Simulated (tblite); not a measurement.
# Geometry relaxation of C4H9BrO

- system: C4H9BrO, SMILES COCCCBr
- method: GFN2-xTB geometry optimisation, gas phase (tblite 0.8.0)

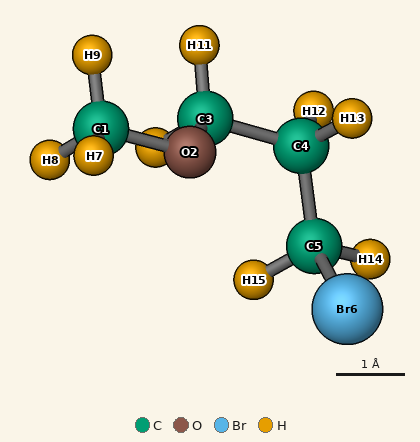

The structure as given in the input (ball-and-stick view, seen at a tilt; atoms are numbered from 1 in the order of the input). Bond lengths as drawn: Br–C 1.95 Å, C–C 1.51 to 1.54 Å, C–H 1.09 to 1.11 Å and C–O 1.42 to 1.43 Å.

### Summary

| quantity | value |
| --- | --- |
| outcome | converged |
| total energy | −579.3743 eV |
| hardware | 1 CPU thread, shared host |
| peak memory | 0.18 GiB |

### The input
```
{"job": {"xc": "GFN2-xTB", "basis": "xTB", "kind": "relax"}, "charge": 0, "multiplicity": 1}
C      2.242200     0.778200    -0.066500
O      0.816100     0.735800     0.067600
C      0.338200    -0.605700     0.046400
C     -1.192000    -0.601500     0.187800
C     -1.925000    -0.020200    -0.991800
Br    -2.115900     1.913100    -0.871800
H      2.547600     1.831000    -0.032900
H      2.542200     0.363800    -1.024600
H      2.725900     0.238200     0.753200
H      0.613700    -1.083500    -0.894900
H      0.770600    -1.169600     0.868500
H     -1.506700    -1.658700     0.301400
H     -1.481000    -0.089700     1.129800
H     -2.946400    -0.395300    -1.041800
H     -1.434000    -0.227900    -1.948300
```

The first line tells a small driver script what to run in tblite; the rest is the geometry in Å.

Command:
```bash
OMP_NUM_THREADS=1 python <driver script> task.json out
```

### The program's output
```
step      E/eV     max force
  0    -579.29771    1.102
  1    -579.33768    0.235
  2    -579.34104    0.228
  3    -579.34535    0.171
  4    -579.34815    0.162
  5    -579.34975    0.096
  6    -579.35061    0.061
  7    -579.35141    0.069
  8    -579.35215    0.068
  9    -579.35286    0.079
 10    -579.35363    0.070
 11    -579.35463    0.095
 12    -579.35600    0.125
 13    -579.35765    0.107
 14    -579.35920    0.108
 15    -579.36041    0.100
 16    -579.36140    0.093
 17    -579.36228    0.083
 18    -579.36307    0.066
 19    -579.36380    0.066
 20    -579.36450    0.071
 21    -579.36520    0.071
 22    -579.36589    0.064
 23    -579.36653    0.058
 24    -579.36714    0.069
 25    -579.36768    0.067
 26    -579.36812    0.049
 27    -579.36842    0.042
 28    -579.36868    0.045
 29    -579.36896    0.060
 30    -579.36932    0.053
 31    -579.36975    0.054
 32    -579.37018    0.049
 33    -579.37059    0.049
 34    -579.37097    0.049
 35    -579.37133    0.045
 36    -579.37166    0.047
 37    -579.37194    0.044
 38    -579.37215    0.041
 39    -579.37227    0.028
 40    -579.37227    0.028
 41    -579.37231    0.026
 42    -579.37239    0.017
 43    -579.37241    0.016
 44    -579.37245    0.015
 45    -579.37247    0.013
 46    -579.37250    0.019
 47    -579.37254    0.020
 48    -579.37257    0.015
 49    -579.37260    0.013
 50    -579.37262    0.012
 51    -579.37264    0.013
 52    -579.37266    0.013
 53    -579.37268    0.014
 54    -579.37270    0.013
 55    -579.37272    0.014
 56    -579.37274    0.015
 57    -579.37276    0.013
 58    -579.37279    0.012
 59    -579.37282    0.016
 60    -579.37284    0.018
 61    -579.37287    0.015
 62    -579.37289    0.010
 63    -579.37290    0.010
 64    -579.37292    0.015
 65    -579.37294    0.017
 66    -579.37296    0.014
 67    -579.37299    0.014
 68    -579.37301    0.013
 69    -579.37304    0.013
 70    -579.37307    0.014
 71    -579.37310    0.012
 72    -579.37314    0.015
 73    -579.37317    0.016
 74    -579.37320    0.015
 75    -579.37323    0.013
 76    -579.37326    0.014
 77    -579.37328    0.017
 78    -579.37332    0.018
 79    -579.37337    0.019
 80    -579.37344    0.022
 81    -579.37355    0.029
 82    -579.37368    0.029
 83    -579.37379    0.027
 84    -579.37387    0.028
 85    -579.37395    0.025
 86    -579.37402    0.022
 87    -579.37408    0.018
 88    -579.37412    0.022
 89    -579.37415    0.016
 90    -579.37418    0.014
 91    -579.37421    0.013
 92    -579.37422    0.009
 93    -579.37423    0.010
 94    -579.37425    0.009
 95    -579.37426    0.013
 96    -579.37428    0.011
 97    -579.37429    0.005
 98    -579.37429    0.006
 99    -579.37430    0.005
100    -579.37430    0.006
101    -579.37431    0.007
102    -579.37431    0.006
103    -579.37432    0.006
104    -579.37433    0.006
105    -579.37433    0.006
106    -579.37433    0.006
107    -579.37434    0.005
108    -579.37434    0.005
109    -579.37435    0.004
```

### Trajectory as extended XYZ (Å, eV, eV/Å), 12 frames, from step=0 to step=109
```
15
Properties=species:S:1:pos:R:3:forces:R:3 step=0 energy=-579.29771
C     2.2422    0.7782   -0.0665   -0.7800   0.4880   0.2210
O     0.8161    0.7358    0.0676    0.8090  -0.5220  -0.0640
C     0.3382   -0.6057    0.0464   -0.5230   0.9700  -0.0100
C    -1.1920   -0.6015    0.1878    0.0980  -0.5940   0.7460
C    -1.9250   -0.0202   -0.9918   -0.1810   0.1320  -0.3410
Br   -2.1159    1.9131   -0.8718    0.0840   0.0970  -0.0350
H     2.5476    1.8310   -0.0329   -0.2380  -0.2280   0.0490
H     2.5422    0.3638   -1.0246    0.1080  -0.2030  -0.1800
H     2.7259    0.2382    0.7532   -0.0170  -0.0530  -0.0420
H     0.6137   -1.0835   -0.8949    0.1150  -0.1470  -0.2480
H     0.7706   -1.1696    0.8685    0.1850  -0.1880   0.2770
H    -1.5067   -1.6587    0.3014    0.1340   0.3480  -0.0790
H    -1.4810   -0.0897    1.1298    0.2120  -0.1210  -0.5360
H    -2.9464   -0.3953   -1.0418   -0.0460  -0.0270   0.0390
H    -1.4340   -0.2279   -1.9483    0.0390   0.0480   0.2020
15
Properties=species:S:1:pos:R:3:forces:R:3 step=9 energy=-579.35286
C     2.2161    0.7790   -0.0664   -0.0300   0.0000  -0.0080
O     0.8199    0.7212    0.0635    0.0240   0.0070  -0.0070
C     0.3310   -0.5952    0.0437    0.0280   0.0160   0.0070
C    -1.1879   -0.6121    0.1970    0.0230  -0.0100  -0.0070
C    -1.9296   -0.0157   -0.9896    0.0250  -0.0090   0.0210
Br   -2.0851    1.9230   -0.8782    0.0480   0.0180   0.0020
H     2.4884    1.8316   -0.0250   -0.0020  -0.0290  -0.0030
H     2.5451    0.3484   -1.0232   -0.0220   0.0420   0.0280
H     2.7173    0.2324    0.7457   -0.0530   0.0550  -0.0190
H     0.6212   -1.0856   -0.9018   -0.0260  -0.0370   0.0060
H     0.7802   -1.1691    0.8715    0.0000  -0.0310  -0.0130
H    -1.4875   -1.6587    0.2985   -0.0450   0.0220   0.0320
H    -1.4611   -0.0779    1.1104    0.0240  -0.0530  -0.0300
H    -2.9526   -0.3892   -1.0349    0.0100   0.0300  -0.0040
H    -1.4198   -0.2241   -1.9291   -0.0040  -0.0210  -0.0050
15
Properties=species:S:1:pos:R:3:forces:R:3 step=19 energy=-579.36380
C     2.1760    0.8012   -0.0721    0.0120  -0.0150   0.0100
O     0.7841    0.6964    0.0399   -0.0100   0.0280  -0.0110
C     0.3310   -0.6329    0.0341    0.0320   0.0160  -0.0100
C    -1.1852   -0.6360    0.2034    0.0510   0.0060  -0.0100
C    -1.9030   -0.0089   -0.9818    0.0090  -0.0260   0.0180
Br   -1.9502    1.9370   -0.8820    0.0270  -0.0180   0.0000
H     2.4229    1.8607   -0.0279   -0.0460  -0.0440  -0.0190
H     2.5286    0.3766   -1.0220    0.0220   0.0290   0.0200
H     2.6695    0.2729    0.7538    0.0580   0.0160  -0.0070
H     0.6148   -1.1280   -0.9117   -0.0220  -0.0010   0.0120
H     0.8026   -1.1962    0.8573   -0.0380   0.0020  -0.0020
H    -1.5214   -1.6699    0.3168    0.0010   0.0230  -0.0170
H    -1.4233   -0.0875    1.1163   -0.0580  -0.0310   0.0080
H    -2.9443   -0.3270   -1.0202   -0.0020   0.0280  -0.0100
H    -1.4065   -0.2503   -1.9218   -0.0370  -0.0130   0.0180
15
Properties=species:S:1:pos:R:3:forces:R:3 step=29 energy=-579.36896
C     2.1725    0.8126   -0.0750   -0.0170   0.0030   0.0080
O     0.7826    0.6834    0.0336   -0.0550   0.0220   0.0090
C     0.3280   -0.6448    0.0354    0.0080  -0.0080   0.0030
C    -1.1897   -0.6481    0.2050    0.0290  -0.0090  -0.0160
C    -1.8971   -0.0064   -0.9772   -0.0030  -0.0020   0.0150
Br   -1.8593    1.9407   -0.8883    0.0070  -0.0280  -0.0260
H     2.3807    1.8795   -0.0381    0.0220  -0.0010  -0.0120
H     2.5439    0.3968   -1.0200   -0.0080  -0.0080  -0.0170
H     2.6834    0.3081    0.7541    0.0170  -0.0090   0.0220
H     0.6006   -1.1462   -0.9102    0.0180   0.0050   0.0170
H     0.7960   -1.2069    0.8598    0.0020  -0.0080   0.0110
H    -1.5265   -1.6835    0.3016    0.0070   0.0070  -0.0300
H    -1.4441   -0.1174    1.1246    0.0050  -0.0030  -0.0160
H    -2.9517   -0.2787   -1.0028   -0.0040   0.0160   0.0110
H    -1.4236   -0.2812   -1.9202   -0.0290   0.0200   0.0220
15
Properties=species:S:1:pos:R:3:forces:R:3 step=39 energy=-579.37227
C     2.1668    0.8197   -0.0726   -0.0120   0.0030  -0.0020
O     0.7788    0.6854    0.0536   -0.0220   0.0080  -0.0010
C     0.3332   -0.6454    0.0442   -0.0080   0.0000   0.0080
C    -1.1863   -0.6600    0.1933    0.0000  -0.0050   0.0010
C    -1.9014   -0.0009   -0.9736    0.0080  -0.0020   0.0010
Br   -1.7984    1.9445   -0.9194    0.0040  -0.0120   0.0070
H     2.3737    1.8871   -0.0559    0.0080   0.0110   0.0070
H     2.5248    0.3935   -1.0182    0.0100  -0.0180  -0.0050
H     2.6901    0.3285    0.7574    0.0110  -0.0060  -0.0010
H     0.6279   -1.1455   -0.8951   -0.0040   0.0270  -0.0070
H     0.7896   -1.2067    0.8762    0.0040  -0.0050   0.0060
H    -1.5160   -1.7003    0.2567   -0.0010   0.0020   0.0040
H    -1.4536   -0.1546    1.1234    0.0030   0.0000  -0.0080
H    -2.9651   -0.2369   -0.9607    0.0050   0.0070  -0.0050
H    -1.4684   -0.3004   -1.9273   -0.0060  -0.0100  -0.0040
15
Properties=species:S:1:pos:R:3:forces:R:3 step=49 energy=-579.37260
C     2.1660    0.8195   -0.0719   -0.0050   0.0020   0.0040
O     0.7778    0.6892    0.0590   -0.0070  -0.0020  -0.0020
C     0.3323   -0.6418    0.0443   -0.0030  -0.0030   0.0020
C    -1.1870   -0.6611    0.1938   -0.0010   0.0030  -0.0030
C    -1.9008   -0.0042   -0.9749   -0.0020   0.0050   0.0040
Br   -1.7927    1.9407   -0.9168    0.0010  -0.0060  -0.0120
H     2.3765    1.8864   -0.0561    0.0080   0.0020   0.0010
H     2.5215    0.3895   -1.0174   -0.0060  -0.0010   0.0030
H     2.6902    0.3266    0.7569    0.0070   0.0010   0.0000
H     0.6267   -1.1338   -0.8993   -0.0020   0.0040   0.0000
H     0.7912   -1.2061    0.8729    0.0020  -0.0090  -0.0020
H    -1.5159   -1.7015    0.2604    0.0090   0.0050  -0.0010
H    -1.4550   -0.1531    1.1222    0.0000  -0.0010  -0.0030
H    -2.9654   -0.2359   -0.9622    0.0020  -0.0020   0.0010
H    -1.4698   -0.3067   -1.9289   -0.0030   0.0030   0.0090
15
Properties=species:S:1:pos:R:3:forces:R:3 step=59 energy=-579.37282
C     2.1656    0.8199   -0.0685    0.0010  -0.0030   0.0050
O     0.7779    0.6920    0.0716    0.0050  -0.0060  -0.0040
C     0.3318   -0.6386    0.0440    0.0020  -0.0020   0.0000
C    -1.1867   -0.6599    0.1952    0.0000   0.0040  -0.0060
C    -1.9018   -0.0061   -0.9744   -0.0020   0.0060  -0.0010
Br   -1.7888    1.9392   -0.9299   -0.0010  -0.0090  -0.0010
H     2.3814    1.8860   -0.0543   -0.0060  -0.0080  -0.0030
H     2.5123    0.3866   -1.0162    0.0000   0.0130   0.0090
H     2.6939    0.3256    0.7571    0.0060   0.0000  -0.0050
H     0.6237   -1.1208   -0.9055    0.0030   0.0060   0.0020
H     0.7925   -1.2129    0.8650    0.0010   0.0000   0.0010
H    -1.5114   -1.7016    0.2616   -0.0070   0.0080   0.0020
H    -1.4555   -0.1520    1.1234    0.0010  -0.0030  -0.0050
H    -2.9667   -0.2361   -0.9590    0.0010   0.0020   0.0010
H    -1.4728   -0.3133   -1.9278   -0.0050  -0.0060   0.0050
15
Properties=species:S:1:pos:R:3:forces:R:3 step=69 energy=-579.37304
C     2.1681    0.8206   -0.0627    0.0000  -0.0020   0.0000
O     0.7814    0.6914    0.0882    0.0060   0.0000  -0.0040
C     0.3322   -0.6379    0.0428    0.0060   0.0040   0.0010
C    -1.1869   -0.6576    0.1948    0.0070   0.0000  -0.0040
C    -1.9057   -0.0089   -0.9750    0.0020   0.0010  -0.0040
Br   -1.7833    1.9357   -0.9484    0.0040  -0.0060  -0.0010
H     2.3821    1.8871   -0.0469   -0.0020  -0.0110   0.0040
H     2.5076    0.3923   -1.0152   -0.0050   0.0110   0.0050
H     2.7060    0.3234    0.7553   -0.0090   0.0030  -0.0040
H     0.6249   -1.1065   -0.9132   -0.0110  -0.0020   0.0030
H     0.7926   -1.2236    0.8559   -0.0050  -0.0020   0.0000
H    -1.5144   -1.6982    0.2634    0.0060   0.0000   0.0110
H    -1.4536   -0.1470    1.1222    0.0040  -0.0030  -0.0040
H    -2.9714   -0.2346   -0.9515    0.0010   0.0050   0.0040
H    -1.4840   -0.3280   -1.9276   -0.0030   0.0010  -0.0070
15
Properties=species:S:1:pos:R:3:forces:R:3 step=79 energy=-579.37337
C     2.1697    0.8232   -0.0542   -0.0030  -0.0030  -0.0060
O     0.7844    0.6892    0.1057    0.0030   0.0100  -0.0040
C     0.3327   -0.6383    0.0390    0.0130   0.0140   0.0010
C    -1.1858   -0.6553    0.1941    0.0130  -0.0010  -0.0010
C    -1.9096   -0.0151   -0.9775   -0.0040  -0.0060   0.0050
Br   -1.7648    1.9282   -0.9773    0.0050  -0.0020  -0.0050
H     2.3816    1.8899   -0.0246   -0.0030  -0.0130   0.0140
H     2.5014    0.4120   -1.0166    0.0010   0.0010  -0.0010
H     2.7156    0.3140    0.7511   -0.0120   0.0060  -0.0070
H     0.6218   -1.0925   -0.9251   -0.0030  -0.0020   0.0090
H     0.7913   -1.2380    0.8430    0.0040   0.0000  -0.0090
H    -1.5115   -1.6956    0.2755   -0.0140   0.0080  -0.0030
H    -1.4475   -0.1349    1.1175    0.0010  -0.0100  -0.0040
H    -2.9773   -0.2275   -0.9359   -0.0090   0.0030  -0.0010
H    -1.5065   -0.3512   -1.9326    0.0070  -0.0020   0.0120
15
Properties=species:S:1:pos:R:3:forces:R:3 step=89 energy=-579.37415
C     2.1687    0.8296   -0.0353    0.0030   0.0010   0.0010
O     0.7862    0.6897    0.1381    0.0030  -0.0010   0.0030
C     0.3341   -0.6346    0.0261    0.0030   0.0050   0.0000
C    -1.1827   -0.6499    0.1973    0.0050  -0.0030  -0.0030
C    -1.9194   -0.0310   -0.9773   -0.0010  -0.0030   0.0030
Br   -1.7077    1.9042   -1.0657   -0.0010   0.0020  -0.0020
H     2.3832    1.8925    0.0492    0.0020  -0.0020  -0.0020
H     2.4849    0.4690   -1.0228    0.0070   0.0040   0.0050
H     2.7234    0.2786    0.7353    0.0010  -0.0040  -0.0080
H     0.6138   -1.0541   -0.9561   -0.0090   0.0010   0.0050
H     0.8022   -1.2634    0.8022   -0.0080   0.0060  -0.0020
H    -1.5144   -1.6863    0.2999    0.0030   0.0000   0.0010
H    -1.4299   -0.1121    1.1149   -0.0040  -0.0070  -0.0080
H    -2.9922   -0.2036   -0.8959    0.0040  -0.0010  -0.0080
H    -1.5548   -0.4205   -1.9279   -0.0080   0.0000   0.0140
15
Properties=species:S:1:pos:R:3:forces:R:3 step=99 energy=-579.37430
C     2.1714    0.8322   -0.0260    0.0000   0.0000   0.0000
O     0.7901    0.6907    0.1564   -0.0020   0.0020   0.0010
C     0.3339   -0.6300    0.0212   -0.0010   0.0000   0.0000
C    -1.1824   -0.6469    0.1987    0.0010   0.0000  -0.0020
C    -1.9257   -0.0389   -0.9771    0.0020  -0.0040   0.0020
Br   -1.6845    1.8904   -1.1074   -0.0030   0.0040   0.0000
H     2.3881    1.8925    0.0819    0.0050   0.0000   0.0020
H     2.4796    0.4957   -1.0242   -0.0010   0.0000  -0.0030
H     2.7322    0.2616    0.7255    0.0010  -0.0030   0.0010
H     0.6071   -1.0321   -0.9697    0.0020   0.0000   0.0000
H     0.8033   -1.2740    0.7836    0.0010   0.0020   0.0020
H    -1.5114   -1.6834    0.3097   -0.0010   0.0040   0.0000
H    -1.4267   -0.1035    1.1135   -0.0010  -0.0020  -0.0040
H    -3.0000   -0.1934   -0.8802    0.0030  -0.0020   0.0010
H    -1.5795   -0.4531   -1.9239   -0.0030   0.0000   0.0000
15
Properties=species:S:1:pos:R:3:forces:R:3 step=109 energy=-579.37435
C     2.1724    0.8316   -0.0274    0.0000  -0.0020  -0.0010
O     0.7904    0.6932    0.1530    0.0000  -0.0030   0.0000
C     0.3342   -0.6282    0.0228   -0.0020  -0.0020  -0.0010
C    -1.1823   -0.6466    0.1979    0.0000   0.0000   0.0010
C    -1.9262   -0.0387   -0.9776    0.0010  -0.0030   0.0020
Br   -1.6906    1.8917   -1.1046   -0.0020   0.0010   0.0000
H     2.3930    1.8908    0.0836    0.0000  -0.0010   0.0020
H     2.4808    0.4967   -1.0261   -0.0010   0.0000  -0.0030
H     2.7304    0.2567    0.7232    0.0010   0.0010   0.0010
H     0.6090   -1.0349   -0.9657    0.0030   0.0030  -0.0010
H     0.8030   -1.2684    0.7888   -0.0020   0.0020   0.0000
H    -1.5102   -1.6836    0.3072    0.0010   0.0010   0.0010
H    -1.4294   -0.1050    1.1128    0.0010   0.0010   0.0000
H    -2.9999   -0.1968   -0.8805    0.0010   0.0010  -0.0030
H    -1.5791   -0.4504   -1.9251    0.0000   0.0000   0.0010
```

Time and hardware: the GFN2-xTB geometry optimisation behind this (15 atoms in its input) needed 0.43 s on one thread of Arm Neoverse V2. The machine was shared with other jobs, which can slow a run.
